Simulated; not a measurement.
**F on Pt(111): change of the work function**

Wanted: Δφ(θ) for F/Pt(111), starting from the fcc site.

Program: an electronic-structure code. Level of theory: plane-wave DFT, PBE-D3(BJ), built-in PAW, in the first sound run; inputs show where later runs differ. Results are calculated unless marked as measured.

**1. Set-up**

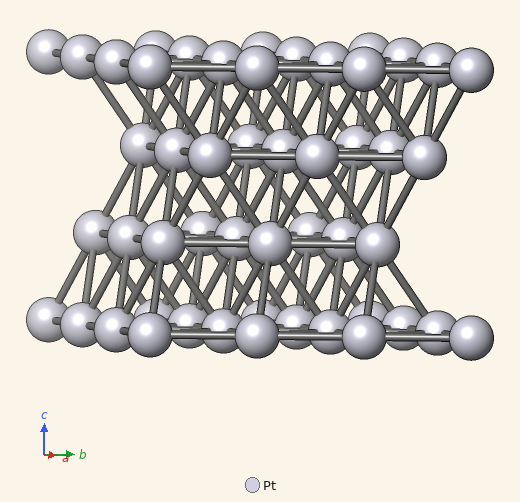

The cell as given, from the side, with the c axis up (platinum light grey). 3×3×1 cells are drawn. Some periodic images of atoms are drawn too.

The cell holds 4 atoms: 4 Pt. Cell: a = 2.772 Å, b = 2.772 Å, c = 24.790 Å, α = 90.0°, β = 90.0°, γ = 60.0°. Vacuum lies along c.

**2. The clean slab**

The bare slab comes first, as the zero from which every change is counted. The two lowest layers are held at bulk places and the upper ones relax. The dipole correction removes the false field that a one-sided slab makes across the periodic vacuum, so each face gets a flat vacuum level of its own.

The input, input.yaml:

```yaml
crystal:
  lattice:
    - [2.7718585823, 0.0, 0.0]
    - [1.3859292911, 2.4004999479, 0.0]
    - [0.0, 0.0, 24.7896391657]
  atoms:
    - { symbol: Pt, position: [0.0, 0.0, 0.3630549013] }
    - { symbol: Pt, position: [0.3333333333, 0.3333333333, 0.4543516338] }
    - { symbol: Pt, position: [0.6666666667, 0.6666666667, 0.5456483662] }
    - { symbol: Pt, position: [0.0, 0.0, 0.6369450987] }
kpoints:
  mp_grid: { grid: [12, 12, 1] }
hamiltonian:
  xc: pbe
  dispersion: d3bj
scf:
  occupations: { method: fermi_dirac, width: 0.1 }
  convergence: { dr2_threshold: 1.0e-08 }
efield:
  axis: 3
  dipole_correction: true
  ramp_position: 0.97
  ramp_width: 0.06
relax:
  f_tol: 0.02
  max_steps: 60
  constraints: [{ sites: [0, 1] }]
output:
  write_potential: true
  write_density: true
  volumetric_format: npy
```

The run is started by

```console
dft run input.yaml --threads 4 --pin off --max-ram 12288MiB --backend cpu --events-out ev --progress --plain --runs-dir out
```

Numbers of over 12 decimals in the logs are rounded to 6 here.

The program printed:

```text
Engine: dft, x86_64-unknown-linux-gnu
Pseudopotentials: kind: paw
Pseudopotential: Pt, paw, valence charge 18, recommended cutoff 420 eV (normal), Pt.paw
Functional definition: PBE
  parameter kappa = 0.804
  parameter beta = 0.066725
  exchange = pbe_x(kappa = kappa, mu = beta*pi^2/3)
  correlation = pbe_c(beta = beta)
Crystal: 4 atoms, lattice volume = 164.946 Å³
Basis set: ecut = 420 eV, 3263 PW (Γ), exchange–correlation on 40×40×360 points (8 copies of the dense FFT grid, shifted against one another)
Bands: 44, of which v1, the nominal top of the filled ones, is band 36 counted from 1 (35 counted from 0)
Symmetry: 6 space group operations
k-points: 19 of 144 (time reversal used)
Non-local potential: Pt, projectors of the file, l = 0: 3, l = 1: 2, l = 2: 2, l = 3: 1
PAW form: soft (Blöchl's): semilocal exchange-correlation on the pseudo side does not see the compensation charge
PAW one-centre angular grid: Pt, 590 points (default); XC on 64 Gauss nodes
Initial density: superposition of atomic densities (neutral atoms: chi_scale 0, normalization atom), corrected by the library's trained network
Initial wavefunctions: pseudopotential atomic-orbital guess
Functional: x = pbe(κ = 0.804, μ = 0.219515), c = pbe(β = 0.066725)
SCF iter   1: F=—  HF=-50093.309829 eV  |F-HF|=—  |Δ(HF+E_count)|=         —  Δρ=5.75e-3  dr2=3.09e-1  ethr=1.77e-3  p=0.000 e·Å  D=2.45e-13 V/Å  ΔV_dip=-0.00 eV  dr2_dipole=3.81e-7  V_vac-E_F(+/−)=5.23/5.23 eV  ⟨swp⟩=8.8  Hψ=3876  notcnv=0  defer=3
efield: sawtooth ramp at fractional position 0.9700 (set: `efield.ramp_position`, or a place that a band, a saddle search or an elastic batch's reference lends), width 0.0600; the density the first Hamiltonian is built on has a dipole p = 0.000 e·Å; the dipole correction subtracts the counter field D = 2.45e-13 V/Å, which shifts the + side's vacuum level by -0.00 eV against the − side's; the planar-averaged density in the ramp window peaks in size at 7.4e-6 e/Å³
preconditioner: auto → LDOS  [metal: Δε(μ)=0.021 eV  Ē_g=7.789 eV  σ=0.100 eV  W_gap=0.05  n_scr=18 (ndim 8)  ℏωp=18.3 eV  f_vac=0.582  D(μ)=6.47/eV (n_scr^D=38)  β→1.0]
SCF iter   2: F=—  HF=-50093.308213 eV  |F-HF|=—  |Δ(HF+E_count)|=   1.62e-3  Δρ=3.29e-3  dr2=3.42e-2  ethr=4.29e-4  p=-0.000 e·Å  D=-9.35e-6 V/Å  ΔV_dip=0.00 eV  dr2_dipole=9.83e-8  V_vac-E_F(+/−)=5.71/5.71 eV  ⟨swp⟩=2.5  Hψ=1067  notcnv=0  defer=17
SCF iter   3: F=—  HF=-50093.305561 eV  |F-HF|=—  |Δ(HF+E_count)|=   2.65e-3  Δρ=1.41e-3  dr2=2.98e-2  ethr=4.75e-5  p=0.000 e·Å  D=7.75e-6 V/Å  ΔV_dip=-0.00 eV  dr2_dipole=2.72e-8  V_vac-E_F(+/−)=5.60/5.60 eV  ⟨swp⟩=2.6  Hψ=1528  notcnv=0  defer=17
SCF iter   4: F=—  HF=-50093.303337 eV  |F-HF|=—  |Δ(HF+E_count)|=   2.22e-3  Δρ=6.04e-4  dr2=1.66e-3  ethr=4.14e-5  p=-0.000 e·Å  D=-5.49e-7 V/Å  ΔV_dip=0.00 eV  dr2_dipole=9.84e-11  V_vac-E_F(+/−)=5.69/5.69 eV  ⟨swp⟩=2.1  Hψ=1183  notcnv=0  defer=17
SCF iter   5: F=—  HF=-50093.303244 eV  |F-HF|=—  |Δ(HF+E_count)|=   9.30e-5  Δρ=2.71e-4  dr2=8.45e-5  ethr=2.30e-6  p=-0.000 e·Å  D=-3.79e-7 V/Å  ΔV_dip=0.00 eV  dr2_dipole=9.16e-10  V_vac-E_F(+/−)=5.68/5.68 eV  ⟨swp⟩=2.7  Hψ=1289  notcnv=0  defer=17
SCF iter   6: F=—  HF=-50093.303283 eV  |F-HF|=—  |Δ(HF+E_count)|=   3.86e-5  Δρ=4.16e-5  dr2=6.88e-6  ethr=1.17e-7  p=-0.000 e·Å  D=-3.58e-7 V/Å  ΔV_dip=0.00 eV  dr2_dipole=3.87e-10  V_vac-E_F(+/−)=5.66/5.66 eV  ⟨swp⟩=2.3  Hψ=1268  notcnv=0  defer=17
SCF iter   7: F=—  HF=-50093.303285 eV  |F-HF|=—  |Δ(HF+E_count)|=   2.69e-6  Δρ=1.19e-5  dr2=1.40e-7  ethr=9.56e-9  p=-0.000 e·Å  D=-6.46e-8 V/Å  ΔV_dip=0.00 eV  dr2_dipole=8.82e-11  V_vac-E_F(+/−)=5.66/5.66 eV  ⟨swp⟩=2.1  Hψ=1242  notcnv=0  defer=15
SCF iter   8: F=-50093.303286 eV  HF=-50093.303286 eV  |F-HF|=5.50e-8  |Δ(HF+E_count)|=   2.84e-7  Δρ=3.95e-6  dr2=8.82e-9  ethr=1.39e-11  p=0.000 e·Å  D=2.49e-9 V/Å  ΔV_dip=-0.00 eV  dr2_dipole=1.15e-11  V_vac-E_F(+/−)=5.66/5.66 eV  ⟨swp⟩=8.6  Hψ=6852  notcnv=0
SCF 1 converged in 8 iterations: F = -50093.303286 eV  dr2 = 8.82e-9
  greatest PAW one-centre occupation: 1.000 electrons in one spin orbital (limit 2), on the Pt atom at site 2 (counted from 0), in its partial waves of l = 0
relax step   1: F+E_penalty+E_count = -50093.30328559 eV  Δ(F+E_penalty+E_count) = +0.000e0 eV  max|allowed force component| = 3.048e-1 eV/Å  Δτ_max = 0.0000 Å  (8 SCF iters, accepted)
Initial density: handed on by an earlier stage of this run
Initial wavefunctions: those handed on with the density
iter 1 solved again at ethr=2.80e-4 eV; its pass at ethr=3.10e-3 eV (dr2=2.02e-1 eV) is discarded
SCF iter   1: F=—  HF=-50093.308737 eV  |F-HF|=—  |Δ(HF+E_count)|=         —  Δρ=5.32e-3  dr2=2.27e-1  ethr=2.80e-4  p=0.000 e·Å  D=3.92e-7 V/Å  ΔV_dip=-0.00 eV  dr2_dipole=7.88e-2  V_vac-E_F(+/−)=5.68/5.68 eV  ⟨swp⟩=1.7  Hψ=2806  notcnv=0  defer=18
efield: sawtooth ramp at fractional position 0.9700 (set: `efield.ramp_position`, or a place that a band, a saddle search or an elastic batch's reference lends), width 0.0600; the density the first Hamiltonian is built on has a dipole p = 0.000 e·Å; the dipole correction subtracts the counter field D = 3.92e-7 V/Å, which shifts the + side's vacuum level by -0.00 eV against the − side's; the planar-averaged density in the ramp window peaks in size at 2.4e-6 e/Å³
eigensolver tolerance schedule calibrated: the retry pair's looser diagonalisation under-reported the residual by θ = 0.11 (0.11/decade); ethr = c·dr2/N_el runs at the constant in force after the calibration composes with the one it found (an armed cap, an earlier calibration), c = 8.9e-2
preconditioner: auto → LDOS  [metal: Δε(μ)=0.026 eV  Ē_g=7.788 eV  σ=0.100 eV  W_gap=0.07  n_scr=18 (ndim 8)  ℏωp=18.3 eV  f_vac=0.579  D(μ)=6.60/eV (n_scr^D=50)  β→1.0]
SCF iter   2: F=—  HF=-50093.305906 eV  |F-HF|=—  |Δ(HF+E_count)|=   2.83e-3  Δρ=2.28e-3  dr2=3.79e-2  ethr=2.80e-4  p=0.001 e·Å  D=1.46e-3 V/Å  ΔV_dip=-0.04 eV  dr2_dipole=9.70e-3  V_vac-E_F(+/−)=5.62/5.66 eV  ⟨swp⟩=2.1  Hψ=1247  notcnv=0  defer=18
SCF iter   3: F=—  HF=-50093.303599 eV  |F-HF|=—  |Δ(HF+E_count)|=   2.31e-3  Δρ=1.57e-3  dr2=1.40e-2  ethr=4.71e-5  p=-0.004 e·Å  D=-4.71e-3 V/Å  ΔV_dip=0.12 eV  dr2_dipole=8.23e-6  V_vac-E_F(+/−)=5.77/5.66 eV  ⟨swp⟩=2.5  Hψ=1427  notcnv=0  defer=18
SCF iter   4: F=—  HF=-50093.301087 eV  |F-HF|=—  |Δ(HF+E_count)|=   2.51e-3  Δρ=3.34e-4  dr2=5.21e-4  ethr=1.75e-5  p=-0.002 e·Å  D=-1.68e-3 V/Å  ΔV_dip=0.04 eV  dr2_dipole=2.44e-5  V_vac-E_F(+/−)=5.70/5.66 eV  ⟨swp⟩=2.6  Hψ=1369  notcnv=0  defer=18
[...]
SCF iter   6: F=—  HF=-50093.308940 eV  |F-HF|=—  |Δ(HF+E_count)|=   8.65e-7  Δρ=5.96e-5  dr2=2.78e-5  ethr=1.53e-7  p=-0.001 e·Å  D=-6.10e-4 V/Å  ΔV_dip=0.02 eV  dr2_dipole=2.22e-8  V_vac-E_F(+/−)=5.68/5.66 eV  ⟨swp⟩=1.1  Hψ=819  notcnv=0  defer=18
SCF iter   7: F=—  HF=-50093.308942 eV  |F-HF|=—  |Δ(HF+E_count)|=   1.58e-6  Δρ=2.17e-5  dr2=3.70e-6  ethr=3.86e-8  p=-0.001 e·Å  D=-6.48e-4 V/Å  ΔV_dip=0.02 eV  dr2_dipole=9.00e-8  V_vac-E_F(+/−)=5.68/5.66 eV  ⟨swp⟩=1.1  Hψ=855  notcnv=0  defer=18
SCF iter   8: F=—  HF=-50093.308953 eV  |F-HF|=—  |Δ(HF+E_count)|=   1.07e-5  Δρ=7.46e-6  dr2=2.91e-7  ethr=5.13e-9  p=-0.001 e·Å  D=-6.27e-4 V/Å  ΔV_dip=0.02 eV  dr2_dipole=2.62e-9  V_vac-E_F(+/−)=5.68/5.66 eV  ⟨swp⟩=1.3  Hψ=873  notcnv=0  defer=18
SCF iter   9: F=—  HF=-50093.308953 eV  |F-HF|=—  |Δ(HF+E_count)|=   6.53e-8  Δρ=2.66e-6  dr2=1.70e-8  ethr=4.04e-10  p=-0.001 e·Å  D=-6.20e-4 V/Å  ΔV_dip=0.02 eV  dr2_dipole=1.48e-10  V_vac-E_F(+/−)=5.68/5.66 eV  ⟨swp⟩=2.0  Hψ=1221  notcnv=0  defer=18
SCF iter  10: F=-50093.308953 eV  HF=-50093.308953 eV  |F-HF|=4.33e-9  |Δ(HF+E_count)|=   1.00e-8  Δρ=7.51e-7  dr2=2.66e-9  ethr=1.39e-11  p=-0.001 e·Å  D=-6.18e-4 V/Å  ΔV_dip=0.02 eV  dr2_dipole=7.68e-11  V_vac-E_F(+/−)=5.68/5.66 eV  ⟨swp⟩=10.3  Hψ=5956  notcnv=0
SCF 3 converged in 10 iterations: F = -50093.308953 eV  dr2 = 2.66e-9
relax step   3: F+E_penalty+E_count = -50093.30895285 eV  Δ(F+E_penalty+E_count) = -5.667e-3 eV  max|allowed force component| = 2.320e-2 eV/Å  Δτ_max = 0.0351 Å  (10 SCF iters, accepted)
SCF iter   1: F=—  HF=-50093.309000 eV  |F-HF|=—  |Δ(HF+E_count)|=         —  Δρ=2.55e-4  dr2=4.61e-4  ethr=9.68e-6  p=-0.001 e·Å  D=-6.18e-4 V/Å  ΔV_dip=0.02 eV  dr2_dipole=1.53e-4  V_vac-E_F(+/−)=5.68/5.66 eV  ⟨swp⟩=2.0  Hψ=1296  notcnv=0  defer=18
efield: sawtooth ramp at fractional position 0.9700 (set: `efield.ramp_position`, or a place that a band, a saddle search or an elastic batch's reference lends), width 0.0600; the density the first Hamiltonian is built on has a dipole p = -0.001 e·Å; the dipole correction subtracts the counter field D = -6.18e-4 V/Å, which shifts the + side's vacuum level by +0.02 eV against the − side's; the planar-averaged density in the ramp window peaks in size at 1.3e-6 e/Å³
preconditioner: auto → LDOS  [metal: Δε(μ)=0.025 eV  Ē_g=7.821 eV  σ=0.100 eV  W_gap=0.06  n_scr=18 (ndim 8)  ℏωp=18.3 eV  f_vac=0.581  D(μ)=6.62/eV (n_scr^D=50)  β→1.0]
SCF iter   2: F=—  HF=-50093.308994 eV  |F-HF|=—  |Δ(HF+E_count)|=   6.47e-6  Δρ=1.13e-4  dr2=9.81e-5  ethr=6.40e-7  p=-0.000 e·Å  D=-4.91e-4 V/Å  ΔV_dip=0.01 eV  dr2_dipole=2.76e-5  V_vac-E_F(+/−)=5.67/5.66 eV  ⟨swp⟩=2.1  Hψ=1246  notcnv=0  defer=18
SCF iter   3: F=—  HF=-50093.308999 eV  |F-HF|=—  |Δ(HF+E_count)|=   5.12e-6  Δρ=1.20e-4  dr2=7.28e-5  ethr=1.36e-7  p=-0.001 e·Å  D=-9.28e-4 V/Å  ΔV_dip=0.02 eV  dr2_dipole=3.05e-6  V_vac-E_F(+/−)=5.68/5.66 eV  ⟨swp⟩=2.5  Hψ=1376  notcnv=0  defer=18
SCF iter   4: F=—  HF=-50093.308987 eV  |F-HF|=—  |Δ(HF+E_count)|=   1.17e-5  Δρ=1.73e-5  dr2=1.55e-6  ethr=1.01e-7  p=-0.001 e·Å  D=-6.77e-4 V/Å  ΔV_dip=0.02 eV  dr2_dipole=8.34e-8  V_vac-E_F(+/−)=5.68/5.66 eV  ⟨swp⟩=2.1  Hψ=1209  notcnv=0  defer=18
SCF iter   5: F=—  HF=-50093.308993 eV  |F-HF|=—  |Δ(HF+E_count)|=   5.57e-6  Δρ=8.53e-6  dr2=4.07e-7  ethr=2.15e-9  p=-0.001 e·Å  D=-6.85e-4 V/Å  ΔV_dip=0.02 eV  dr2_dipole=6.84e-9  V_vac-E_F(+/−)=5.68/5.66 eV  ⟨swp⟩=2.9  Hψ=1454  notcnv=0  defer=18
SCF iter   6: F=—  HF=-50093.308993 eV  |F-HF|=—  |Δ(HF+E_count)|=   3.58e-8  Δρ=4.27e-6  dr2=1.24e-7  ethr=5.66e-10  p=-0.001 e·Å  D=-6.80e-4 V/Å  ΔV_dip=0.02 eV  dr2_dipole=1.23e-10  V_vac-E_F(+/−)=5.68/5.66 eV  ⟨swp⟩=1.1  Hψ=820  notcnv=0  defer=18
SCF iter   7: F=—  HF=-50093.308993 eV  |F-HF|=—  |Δ(HF+E_count)|=   2.42e-8  Δρ=1.62e-6  dr2=2.64e-8  ethr=1.72e-10  p=-0.001 e·Å  D=-6.78e-4 V/Å  ΔV_dip=0.02 eV  dr2_dipole=1.75e-10  V_vac-E_F(+/−)=5.68/5.66 eV  ⟨swp⟩=1.1  Hψ=822  notcnv=0  defer=18
SCF iter   8: F=-50093.308993 eV  HF=-50093.308993 eV  |F-HF|=9.90e-10  |Δ(HF+E_count)|=   4.31e-9  Δρ=7.45e-7  dr2=2.79e-9  ethr=1.39e-11  p=-0.001 e·Å  D=-6.80e-4 V/Å  ΔV_dip=0.02 eV  dr2_dipole=1.51e-11  V_vac-E_F(+/−)=5.68/5.66 eV  ⟨swp⟩=9.6  Hψ=5530  notcnv=0
SCF 4 converged in 8 iterations: F = -50093.308993 eV  dr2 = 2.79e-9
relax step   4: F+E_penalty+E_count = -50093.30899296 eV  Δ(F+E_penalty+E_count) = -4.010e-5 eV  max|allowed force component| = 6.593e-4 eV/Å  Δτ_max = 0.0039 Å  (8 SCF iters, accepted)
NSCF: frozen V_eff on 19 k-points
the band table was solved once a step of the walk had ended and its energy, with any forces and stress, was formed, with the checks that follow a solve (4572 applications of the Hamiltonian). They found nothing against the state; the energy, forces and stress were not computed again (output.eigenvalues in the input reference)
WARN: The output density's exchange-correlation potential varies sharply where the density is thin. Do not read a vacuum level from v_tot or v_xc, or from such a field of the output density. On a cell that repeats whose density bears no net charge and no dipole along the vacuum's axis use v_es (v_loc + v_h of the components); under efield.dipole_correction with no amplitude use v_es + v_field, which holds any externa [...]
SCF converged after 8 iterations
Free energy (F): -50093.308993 eV
Harris-Foulkes:  -50093.308993 eV  (|F-HF|=9.90e-10)
Internal energy: -50093.093236 eV  (E = F + TS)
E sigma→0 (E₀):  -50093.201115 eV
Entropy (-TS):   -0.215756 eV (-53.939 meV/atom)
Fermi energy:    4.921349 eV
Dipole field:    D = -0.000674 V/Å  (p = -0.000614 e·Å, saw-weighted, corrected)
Work function:   Φ+ = 5.6770 eV   Φ− = 5.6603 eV
Levels:          The Fermi level and band energies are counted from a zero that moves with the ramp; work functions are not
--- Per-component energies (eV) ---
  E_band       = -1820.784494
  E_kinetic    = 2547.958550
  E_local      = -125491.288599  (includes V_loc(G=0)·N_el)
  E_nonlocal   = 800.168027
  E_hartree    = 61342.608488
  E_xc         = -1045.111479
  E_vxc        = -1208.504771  (∫ρ·V_xc dr)
  E_paw        = -37816.177382  (= ΣΔE_a)
  E_vpaw       = -1154.344410  (= ΣTr[D̂ρ^β])
  E_aug_tail   = 0.000800  (compensation charges beyond the density's cutoff)
  E_efield     = 0.000000  (sawtooth field / dipole correction)
  E_vefield    = 0.000455  (∫n·V_field dr)
  E_ewald      = 49571.058847
  E_disp       = -2.310488  (pairwise vdW)
  E_smearing   = -0.215756  (= −TS)
  E_closure    = 0.000000  (closes the sum)
  Σ components = -50093.308993   (vs F -50093.308993, Δ=0.00e0)
--- Forces (eV/Å), atoms counted from 1 ---
  atom   1  Pt     0.00000000    -0.00000000    -0.28250403
  atom   2  Pt     0.00000000     0.00000000     0.28342570
  atom   3  Pt    -0.00000000     0.00000000    -0.00065930
  atom   4  Pt    -0.00000000     0.00000000    -0.00025987
  max |Σ_I F_I| component: 2.51e-6 eV/Å
--- Band table (eV; the first three rows and the last of 19) ---
  k-point 0: bands = [... 32 lower, 3.3351, 3.7010, 3.7010, 4.4350, 4.4350, 4.4805, 4.9018, 4.9018, ... 4 higher]
  k-point 1: bands = [... 32 lower, 3.2167, 3.5589, 3.7194, 3.8366, 4.2546, 4.4292, 4.9136, 5.4286, ... 4 higher]
  k-point 2: bands = [... 32 lower, 3.0400, 3.1289, 3.4807, 3.7119, 4.4097, 4.6287, 4.9407, 6.4097, ... 4 higher]
  k-point 18: bands = [... 32 lower, 4.2494, 4.6184, 4.6367, 4.6436, 9.8281, 9.8816, 9.8849, 10.6480, ... 4 higher]
--- Relaxed structure (4 steps of the walk, 3 accepted, 0 SCFs on fresh bases) ---
  F+E_penalty+E_count = -50093.30899296 eV   max|allowed force component| = 6.593e-4 eV/Å
  atoms:
    - { symbol: Pt, position: [0.0, 0.0, 0.363055] }
    - { symbol: Pt, position: [0.333333, 0.333333, 0.454352] }
    - { symbol: Pt, position: [0.666667, 0.666667, 0.545589] }
    - { symbol: Pt, position: [6.004164445791101e-19, -3.0020822228955555e-19, 0.638516] }
```

Run time: 6.2 s. Hardware: 4 threads of Intel Xeon 6975P-C (Granite Rapids), shared host; peak memory 0.57 GiB.

Step by step:

```csv
step,energy less that of the first step (eV),largest force component (eV/Å)
1,0.0000,0.3048
2,0.0022,0.3554
3,-0.0057,0.0232
4,-0.0057,0.0007
```

Relaxation step 2 was tried and not accepted.

Forces are held to the 6 operations that the run works with; a distortion that breaks them can't arise in this run.

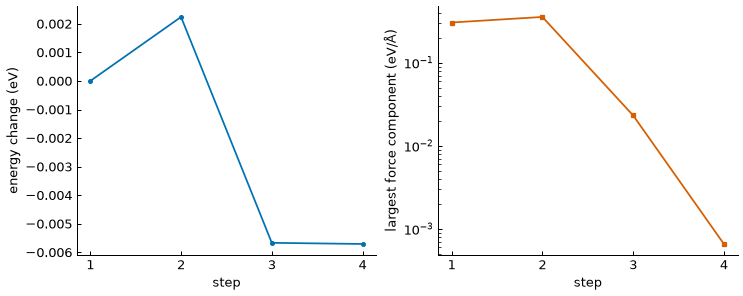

Energy and largest force along the relaxation.

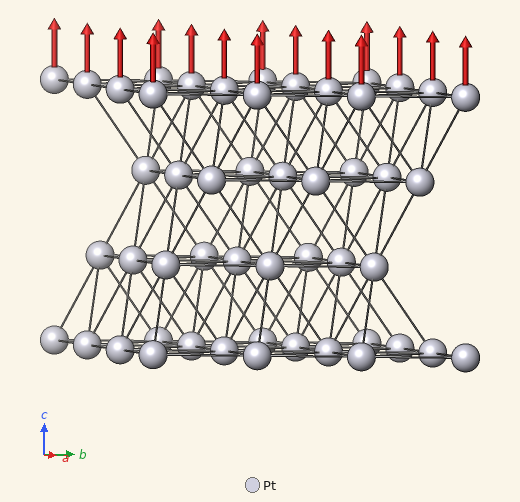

Displacements in the relaxation, exaggerated; the longest in the cell stands for 0.04 Å. 3×3×1 cells are drawn. Some periodic images of atoms are drawn too.

The atoms that moved most (Å):

```csv
atom,dx,dy,dz,length
Pt4,0.000,0.000,0.039,0.039
```

This step gave:

```
energy at zero smearing   : -50093.2011 eV
work function, upper face : 5.677 eV
dipole along the normal   : -6.14e-4 e·Å
```

Running mean over 2.263 Å of the planar mean; the ramp of the sawtooth is left out. The electron's electrostatic potential energy less the Fermi level by z:

```csv
z (Å),electron's electrostatic potential energy less the Fermi level (eV)
4,5.66
6,5.60
8,-4.98
10,-12.1
12,-12.3
14,-11.9
16,-11.3
18,5.03
20,5.67
```

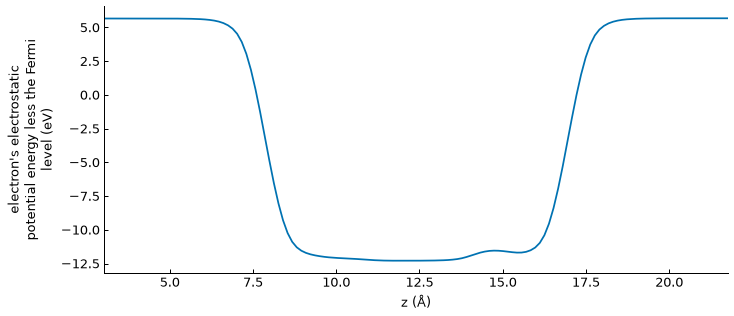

Electron's electrostatic potential energy less the Fermi level, plotted against z.

The relaxation took 4 steps and lowered the energy by 0.0057 eV; the largest force on the free atoms ends at 6.6e-4 eV/Å.

The work function of the upper face is 5.68 eV.

[end of part 1 of 6]

[Logs are printed without paths, hosts, clocks, repeated set-up lines and the standing remarks that a program may print on its own settings, such as how far it seeks lower states.]

[Hosts, paths, dates, database ids (printed as entryN), source tags and the programs' standing remarks are cut or masked in the printed files.]

[Maps of the electrostatic potential energy from the program leave out the sawtooth potential of an applied field or a dipole correction, so their vacuum need not be flat; planar profiles and work functions include it.]
